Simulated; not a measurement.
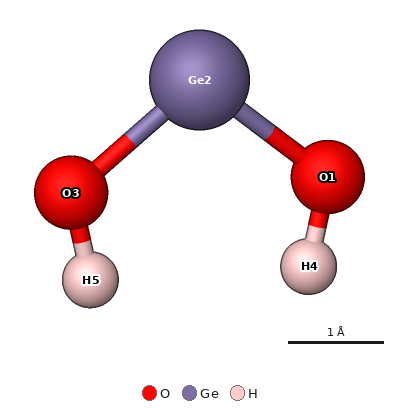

Fig. 1: The structure as given in the input (ball-and-stick view, seen at a tilt; atoms are numbered from 1 in the order of the input). Sticks mark near contacts.

# Geometry relaxation of GeH2O2 (charge +1)

System: GeH2O2, charge +1, multiplicity 2.
Method: MP2/6-31G*, UHF.

The geometry was optimised with MP2/6-31G*. Figures and captions count atoms from 1; the log counts them from 0 in places.

The input
```yaml
crystal:
  periodic: [false, false, false]
  atoms:
    - symbol: O
      position_ang: [-1.350628, -0.100024, -0.380740]
    - symbol: Ge
      position_ang: [-0.318522, -0.901136, 0.861014]
    - symbol: O
      position_ang: [1.291417, -0.143114, 0.573825]
    - symbol: H
      position_ang: [-0.909502, 0.553676, -0.953554]
    - symbol: H
      position_ang: [1.337236, 0.516999, -0.141845]
basis:
  gaussian:
    orbitals: "6-31G*"
total_charge: 1
magnetization:
  spin_polarized: true
  initial_magnetization: 1
correlation:
  method: mp2
relax: {}
```

Machine: 1 thread of Arm Neoverse V1, 24 GiB of memory available, shared host.

Launch command:
```bash
dft run input.yaml --threads 1 --pin off --max-ram 3480MiB --events-out events.jsonl --progress --plain --runs-dir runs
```

The program's output
```
The last accepted step is kept in runs//last_step.txt (removed where the run ends without a failure and the disk answers)
Functional definition: HF
  name "HF"
  exchange = exact_x
  correlation = 0
these checks for a lower state are left out or cut short: cluster_reference
697 factors; integrals over basis functions are off by at most 3.2e-4 eV
mean field evaluation 1: about -60552.5504 eV, gradient 5.1e1 eV
mean field evaluation 2: about -60552.5770 eV, gradient 5.1e1 eV
mean field evaluation 4: about -60562.8313 eV, gradient 3.3e0 eV
mean field evaluation 8: about -60562.9516 eV, gradient 4.5e-1 eV
mean field evaluation 16: about -60558.6862 eV, gradient 1.9e1 eV
mean field evaluation 32: about -60562.9404 eV, gradient 5.5e-1 eV
mean field evaluation 64: about -60559.5346 eV, gradient 8.6e0 eV
mean field evaluation 96: about -60562.2758 eV, gradient 7.7e0 eV
mean field -60562.95499595 eV, -2225.6475450557 hartree, gradient 2.3e-6 eV, S^2 0.760230; 5 other end points of the search recorded, 0 dependent functions left out
11 core orbitals not correlated: weight in the atoms' cores, before any rotation towards them, 1.000 or more for the frozen orbitals, at most 0.000 for the correlated occupied ones
reference -60562.95499595 eV, -2225.6475450557 hartree; 14, 13 occupied and 44, 45 virtual orbitals, 697 factors
second order -16.27515135 eV of doubles, -0.00000000 eV of singles
the calculation of the forces begins
relax step   1: F+E_penalty+E_count = -60579.23014730 eV  Δ(F+E_penalty+E_count) = +0.000e0 eV  max|allowed force component| = 2.968e0 eV/Å  Δτ_max = 0.0000 Å  (424 SCF iters, accepted)
these checks for a lower state are left out or cut short: starts, cluster_reference, orbital_swaps, neighbouring_geometries, increment
697 factors; integrals over basis functions are off by at most 3.3e-4 eV
mean field -60563.37114761 eV, -2225.6628383472 hartree, gradient 4.1e-6 eV, S^2 0.760637; 0 other end points of the search recorded, 0 dependent functions left out
11 core orbitals not correlated: weight in the atoms' cores, before any rotation towards them, 1.000 or more for the frozen orbitals, at most 0.000 for the correlated occupied ones
reference -60563.37114761 eV, -2225.6628383472 hartree; 14, 13 occupied and 44, 45 virtual orbitals, 697 factors
second order -16.33771971 eV of doubles, -0.00000000 eV of singles
the calculation of the forces begins
relax step   2: F+E_penalty+E_count = -60579.70886732 eV  Δ(F+E_penalty+E_count) = -4.787e-1 eV  max|allowed force component| = 1.239e0 eV/Å  Δτ_max = 0.1908 Å  (45 SCF iters, accepted)
these checks for a lower state are left out or cut short: starts, cluster_reference, orbital_swaps, neighbouring_geometries, increment
697 factors; integrals over basis functions are off by at most 3.4e-4 eV
mean field -60563.46068789 eV, -2225.6661288917 hartree, gradient 2.9e-6 eV, S^2 0.758979; 0 other end points of the search recorded, 0 dependent functions left out
11 core orbitals not correlated: weight in the atoms' cores, before any rotation towards them, 1.000 or more for the frozen orbitals, at most 0.000 for the correlated occupied ones
reference -60563.46068789 eV, -2225.6661288917 hartree; 14, 13 occupied and 44, 45 virtual orbitals, 697 factors
second order -16.32403564 eV of doubles, -0.00000000 eV of singles
the calculation of the forces begins
relax step   3: F+E_penalty+E_count = -60579.78472353 eV  Δ(F+E_penalty+E_count) = -7.586e-2 eV  max|allowed force component| = 6.718e-1 eV/Å  Δτ_max = 0.0664 Å  (45 SCF iters, accepted)
these checks for a lower state are left out or cut short: starts, cluster_reference, orbital_swaps, neighbouring_geometries, increment
697 factors; integrals over basis functions are off by at most 3.4e-4 eV
mean field evaluation 128: about -60563.5262 eV, gradient 2.5e-1 eV
mean field -60563.52645340 eV, -2225.6685457297 hartree, gradient 3.1e-6 eV, S^2 0.757591; 0 other end points of the search recorded, 0 dependent functions left out
11 core orbitals not correlated: weight in the atoms' cores, before any rotation towards them, 1.000 or more for the frozen orbitals, at most 0.000 for the correlated occupied ones
reference -60563.52645340 eV, -2225.6685457297 hartree; 14, 13 occupied and 44, 45 virtual orbitals, 697 factors
second order -16.29301605 eV of doubles, -0.00000000 eV of singles
the calculation of the forces begins
relax step   4: F+E_penalty+E_count = -60579.81946945 eV  Δ(F+E_penalty+E_count) = -3.475e-2 eV  max|allowed force component| = 2.772e-1 eV/Å  Δτ_max = 0.0823 Å  (45 SCF iters, accepted)
these checks for a lower state are left out or cut short: starts, cluster_reference, orbital_swaps, neighbouring_geometries, increment
697 factors; integrals over basis functions are off by at most 3.5e-4 eV
mean field -60563.55656654 eV, -2225.6696523673 hartree, gradient 3.6e-6 eV, S^2 0.757212; 0 other end points of the search recorded, 0 dependent functions left out
11 core orbitals not correlated: weight in the atoms' cores, before any rotation towards them, 1.000 or more for the frozen orbitals, at most 0.000 for the correlated occupied ones
reference -60563.55656654 eV, -2225.6696523673 hartree; 14, 13 occupied and 44, 45 virtual orbitals, 697 factors
second order -16.27248871 eV of doubles, -0.00000000 eV of singles
the calculation of the forces begins
relax step   5: F+E_penalty+E_count = -60579.82905525 eV  Δ(F+E_penalty+E_count) = -9.586e-3 eV  max|allowed force component| = 1.576e-1 eV/Å  Δτ_max = 0.0525 Å  (43 SCF iters, accepted)
these checks for a lower state are left out or cut short: starts, cluster_reference, orbital_swaps, neighbouring_geometries, increment
697 factors; integrals over basis functions are off by at most 3.4e-4 eV
mean field -60563.57311227 eV, -2225.6702604117 hartree, gradient 5.3e-6 eV, S^2 0.757072; 0 other end points of the search recorded, 0 dependent functions left out
11 core orbitals not correlated: weight in the atoms' cores, before any rotation towards them, 1.000 or more for the frozen orbitals, at most 0.000 for the correlated occupied ones
reference -60563.57311227 eV, -2225.6702604117 hartree; 14, 13 occupied and 44, 45 virtual orbitals, 697 factors
second order -16.25794935 eV of doubles, -0.00000000 eV of singles
the calculation of the forces begins
relax step   6: F+E_penalty+E_count = -60579.83106162 eV  Δ(F+E_penalty+E_count) = -2.006e-3 eV  max|allowed force component| = 2.181e-2 eV/Å  Δτ_max = 0.0215 Å  (37 SCF iters, accepted)
these checks for a lower state are left out or cut short: starts, cluster_reference, orbital_swaps, neighbouring_geometries, increment
697 factors; integrals over basis functions are off by at most 3.4e-4 eV
mean field -60563.57659169 eV, -2225.6703882778 hartree, gradient 2.0e-6 eV, S^2 0.757017; 0 other end points of the search recorded, 0 dependent functions left out
11 core orbitals not correlated: weight in the atoms' cores, before any rotation towards them, 1.000 or more for the frozen orbitals, at most 0.000 for the correlated occupied ones
reference -60563.57659169 eV, -2225.6703882778 hartree; 14, 13 occupied and 44, 45 virtual orbitals, 697 factors
second order -16.25453853 eV of doubles, -0.00000000 eV of singles
the calculation of the forces begins
relax step   7: F+E_penalty+E_count = -60579.83113021 eV  Δ(F+E_penalty+E_count) = -6.859e-5 eV  max|allowed force component| = 3.312e-3 eV/Å  Δτ_max = 0.0015 Å  (36 SCF iters, accepted)
these checks for a lower state are left out or cut short: cluster_reference
697 factors; integrals over basis functions are off by at most 3.4e-4 eV
mean field evaluation 160: about -60563.5402 eV, gradient 2.6e-1 eV
mean field evaluation 192: about -60563.5765 eV, gradient 4.0e-2 eV
```

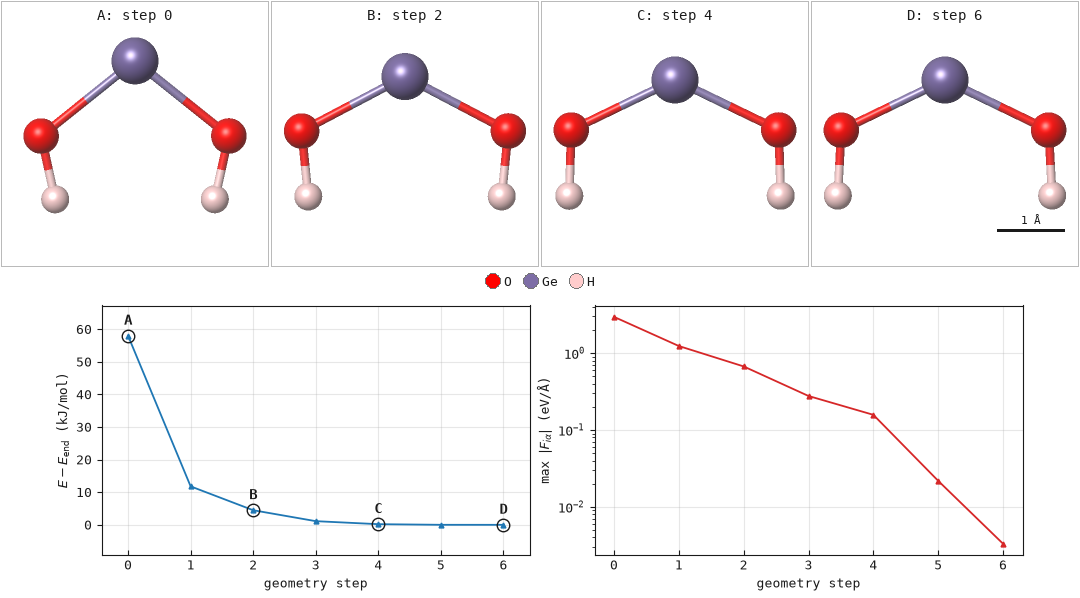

Fig. 2: Frames of the relaxation (ball-and-stick view, seen on its broad side) above the curves, on which the letters mark them (the first geometry is step 0 here and step 1 in the log).

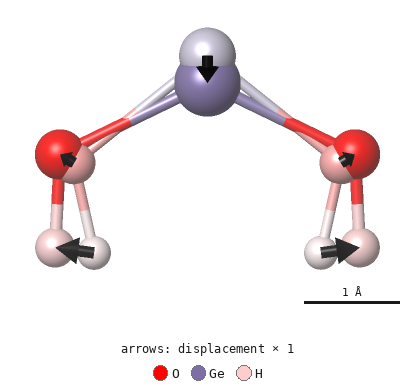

Fig. 3: Start (faint) and end (solid) with the displacements as black arrows, at true length (ball-and-stick view, seen on its broad side). The two geometries are laid on each other by the best rigid fit. The largest moves after the best rigid fit, 0.41 Å, are those of H4 and H5. By element the largest moves are H 0.41 Å, Ge 0.29 Å, O 0.17 Å. Distances before and after: Ge2–O3 1.802 → 1.726 Å, O1–H4 0.975 → 0.985 Å. Among the angles that change: O1–Ge2–O3 102.4° → 128.2°, Ge2–O3–H5 116.3° → 119.0°. Over 6 geometry steps the energy falls by 58.0 kJ/mol. The largest force component goes from 3 to 0.0033 eV/Å. (Atoms are counted from 1 in the order of the input.)

```
mean field -60563.57659169 eV, -2225.6703882778 hartree, gradient 2.0e-6 eV, S^2 0.757017; 1 other end points of the search recorded, 0 dependent functions left out
11 core orbitals not correlated: weight in the atoms' cores, before any rotation towards them, 1.000 or more for the frozen orbitals, at most 0.000 for the correlated occupied ones
reference -60563.57659169 eV, -2225.6703882778 hartree; 14, 13 occupied and 44, 45 virtual orbitals, 697 factors
second order -16.25453853 eV of doubles, -0.00000000 eV of singles
the calculation of the forces begins
Total energy: -60579.83113021 eV, -2226.2677315510 hartree
Atom 0 at    -1.511608    -0.158387    -0.371332 Å, force    -0.000320    -0.000821     0.000800 eV/Å
Atom 1 at    -0.244959    -0.702633     0.666364 Å, force    -0.001228    -0.003312     0.003249 eV/Å
Atom 2 at     1.407463    -0.206013     0.683303 Å, force    -0.000288    -0.000823     0.000811 eV/Å
Atom 3 at    -1.309312     0.521339    -1.054954 Å, force     0.000183     0.002490    -0.002696 eV/Å
Atom 4 at     1.708418     0.472097     0.035319 Å, force     0.001654     0.002466    -0.002164 eV/Å
Dipole moment:     0.120613     0.325429    -0.319143 e Å
Checks for a lower state left out: cluster_reference
```

Trajectory as extended XYZ (Å, eV, eV/Å), 7 frames, from step=1 to step=7
```
5
Properties=species:S:1:pos:R:3:forces:R:3 step=1 energy=-60579.23015
O    -1.3506   -0.1000   -0.3807   -0.5291  -1.6893   1.6899
Ge   -0.3185   -0.9011    0.8610    1.1000   2.9681  -2.9107
O     1.2914   -0.1431    0.5738   -0.7219  -1.6861   1.6202
H    -0.9095    0.5537   -0.9536    0.4254   0.1980  -0.0733
H     1.3372    0.5170   -0.1418   -0.2744   0.2093  -0.3262
5
Properties=species:S:1:pos:R:3:forces:R:3 step=2 energy=-60579.70887
O    -1.4882   -0.1363   -0.3878    0.7937  -0.6168   0.9558
Ge   -0.2720   -0.7757    0.7380    0.3626   0.9783  -0.9594
O     1.4006   -0.1834    0.6559   -1.2387  -0.5837   0.2215
H    -1.0949    0.5321   -0.9933   -0.1277   0.1138  -0.1699
H     1.5045    0.4897   -0.0542    0.2101   0.1083  -0.0479
5
Properties=species:S:1:pos:R:3:forces:R:3 step=3 energy=-60579.78472
O    -1.5036   -0.1497   -0.3783    0.6155  -0.0865   0.3071
Ge   -0.2582   -0.7383    0.7014    0.0882   0.2381  -0.2335
O     1.4060   -0.1971    0.6729   -0.6718  -0.0655  -0.1581
H    -1.1588    0.5280   -1.0106   -0.2616  -0.0391  -0.0465
H     1.5646    0.4835   -0.0267    0.2297  -0.0471   0.1310
5
Properties=species:S:1:pos:R:3:forces:R:3 step=4 energy=-60579.81947
O    -1.5094   -0.1585   -0.3704    0.2391   0.2228  -0.1647
Ge   -0.2486   -0.7124    0.6760   -0.0533  -0.1439   0.1411
O     1.4052   -0.2061    0.6826   -0.0721   0.2278  -0.2772
H    -1.2374    0.5252   -1.0345   -0.2159  -0.1508   0.0929
H     1.6402    0.4782    0.0051    0.1022  -0.1559   0.2079
5
Properties=species:S:1:pos:R:3:forces:R:3 step=5 energy=-60579.82906
O    -1.5130   -0.1598   -0.3703    0.0850   0.1493  -0.1363
Ge   -0.2452   -0.7033    0.6670   -0.0385  -0.1039   0.1019
O     1.4078   -0.2074    0.6850    0.0260   0.1503  -0.1576
H    -1.2878    0.5227   -1.0491   -0.0939  -0.0969   0.0751
H     1.6882    0.4742    0.0261    0.0214  -0.0988   0.1168
5
Properties=species:S:1:pos:R:3:forces:R:3 step=6 energy=-60579.83106
O    -1.5130   -0.1588   -0.3714    0.0203   0.0169  -0.0117
Ge   -0.2446   -0.7016    0.6654   -0.0080  -0.0217   0.0212
O     1.4086   -0.2064    0.6842   -0.0076   0.0173  -0.0218
H    -1.3086    0.5212   -1.0546   -0.0121  -0.0061   0.0026
H     1.7076    0.4720    0.0351    0.0074  -0.0064   0.0097
5
Properties=species:S:1:pos:R:3:forces:R:3 step=7 energy=-60579.83113
O    -1.5116   -0.1584   -0.3713   -0.0003  -0.0008   0.0008
Ge   -0.2450   -0.7026    0.6664   -0.0012  -0.0033   0.0032
O     1.4075   -0.2060    0.6833   -0.0003  -0.0008   0.0008
H    -1.3093    0.5213   -1.0550    0.0002   0.0025  -0.0027
H     1.7084    0.4721    0.0353    0.0017   0.0025  -0.0022
```

Results in brief

```tsv
quantity	value
outcome	converged
total energy	−2226.267732 hartree
SCF energy	−2225.670388 hartree
MP2 energy	−2226.267732 hartree
correlation energy	−0.597343 hartree
basis functions	69
largest force	0.005 eV/Å
⟨S²⟩	0.757
SCF solution under orbital rotations	stable
wall time	30 s
peak memory	0.2 GiB
```
